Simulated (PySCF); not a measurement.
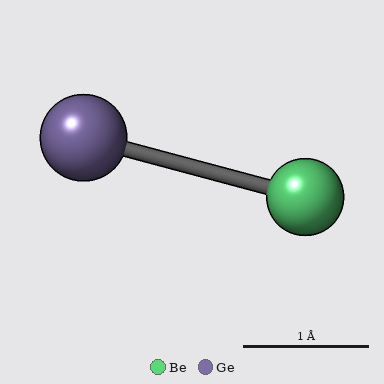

A diatomic species, drawn at its HF/STO-3G (UHF) bond length. The species has charge +1 and is a spin quartet. Singly occupied orbitals: π↑↑ σ↑. Program: PySCF 2.14.0; non-relativistic.

Give the equilibrium distance, the harmonic wavenumber and the dissociation energy to ground-configuration atoms with HF/STO-3G (UHF); PBE/STO-3G (UKS).

The species is BeGe⁺.

| level | r_e (Å) | ω_e (cm⁻¹) | D_e (eV) |
| --- | --- | --- | --- |
| HF/STO-3G (UHF) | 1.836 | 826 | 1.61 |
| PBE/STO-3G (UKS) | 1.767 | 848 | 4.03 |
